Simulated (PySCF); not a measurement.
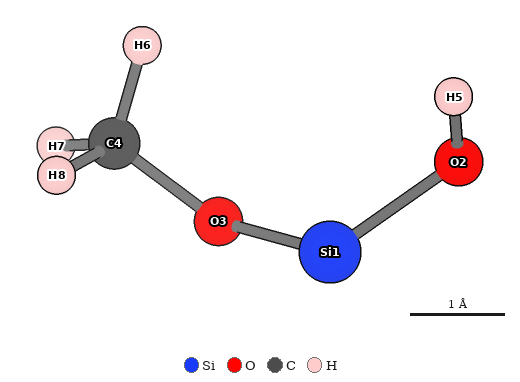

The structure as given in the input (ball-and-stick view, seen at a tilt; atoms are numbered from 1 in the order of the input). Bond lengths as drawn: C–H 1.10 Å, C–O 1.41 Å, H–O 0.96 Å and O–Si 1.67 to 1.68 Å.

## EPR calculation, with input and output: CH₄O₂Si

System: CH₄O₂Si, multiplicity 3.
Method: UKS BHandHLYP, IGLO-III on C O Si, pcH-1 on H, non-relativistic, mean-field spin-orbit, GIAO (PySCF 2.14.0).

Input file
```
{"job": {"kind": "epr", "xc": "BHandHLYP"}, "charge": 0, "multiplicity": 3}
Si     1.297200    -0.889155     0.230708
O      2.517258     0.157626    -0.256673
O     -0.211011    -0.797201    -0.486700
C     -1.284357    -0.012472    -0.026263
H      2.600340     0.933707     0.309376
H     -1.050984     1.065944    -0.065309
H     -2.149482    -0.203728    -0.679449
H     -1.569629    -0.267199     1.008827
```

The first line tells a small driver script what to run in PySCF; the rest is the geometry in Å.

Launched with:
```bash
OMP_NUM_THREADS=1 python <driver script> task.json out
```

The program's output
```
UKS, coarse grid
  cycle   1  E = -480.25963272  |g| = 5.89e-01
  cycle   2  E = -480.17710309  |g| = 7.75e-01
  cycle   3  E = -480.39120351  |g| = 4.42e-02
  cycle   4  E = -480.39242506  |g| = 1.40e-02
  cycle   5  E = -480.39257738  |g| = 9.01e-03
  cycle   6  E = -480.39262281  |g| = 2.94e-03
  cycle   7  E = -480.39263519  |g| = 1.29e-03
  cycle   8  E = -480.39263829  |g| = 5.89e-04
UKS, final grid
  cycle   1  E = -480.39262836  |g| = 4.06e-04
  cycle   2  E = -480.39262850  |g| = 3.58e-04
  cycle   3  E = -480.39262857  |g| = 1.17e-04
  cycle   4  E = -480.39262861  |g| = 9.44e-05
  cycle   5  E = -480.39262861  |g| = 7.53e-06
E = -480.39262861 Eh   <S^2> = 2.0040 (exact 2.0000)
g shifts (ppm)      1          2          3
  rmc          -180       -180       -180
  gc             50         18         45
  oz_so       -3075      -1314       -126
  total       -3206      -1476       -261
hyperfine (MHz)  atom isotope    a_iso     a_fc   dipolar eigenvalues
    0  29Si    -824.58    -826.00    -86.45     10.06     76.39
    1   17O     -44.29     -44.26    -21.00      6.36     14.64
    2   17O     -52.57     -52.53    -21.56      7.70     13.87
    3   13C      22.62      22.62     -1.79     -1.64      3.43
    4    1H      21.63      21.62     -9.52     -3.04     12.56
    5    1H      -0.30      -0.30     -2.61     -1.39      4.00
    6    1H       3.75       3.75     -2.09     -1.22      3.31
    7    1H      -0.23      -0.23     -3.11     -1.54      4.65
zero-field splitting (cm-1)  D = -0.1416  E = -0.0086  (spin-spin -0.2283, spin-orbit -0.0952)
```

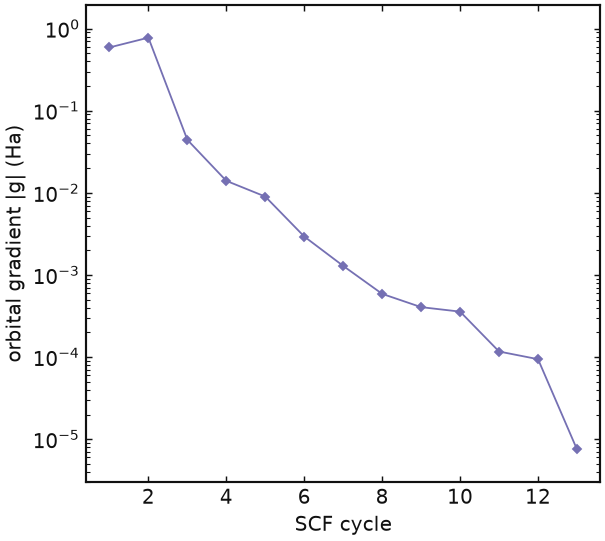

Convergence of the self-consistent field: orbital gradient |g| against the SCF cycle. All cycles printed in the log are drawn one after another.

Results in brief

```tsv
quantity	value
outcome	converged
total energy	−480.392629 hartree
⟨S²⟩	2.004
isotropic g	2.0007
hardware	1 CPU thread, shared host
wall time	23 s
peak memory	0.56 GiB
```

Hardware used: one thread of Arm Neoverse V2. The machine was shared with other jobs.
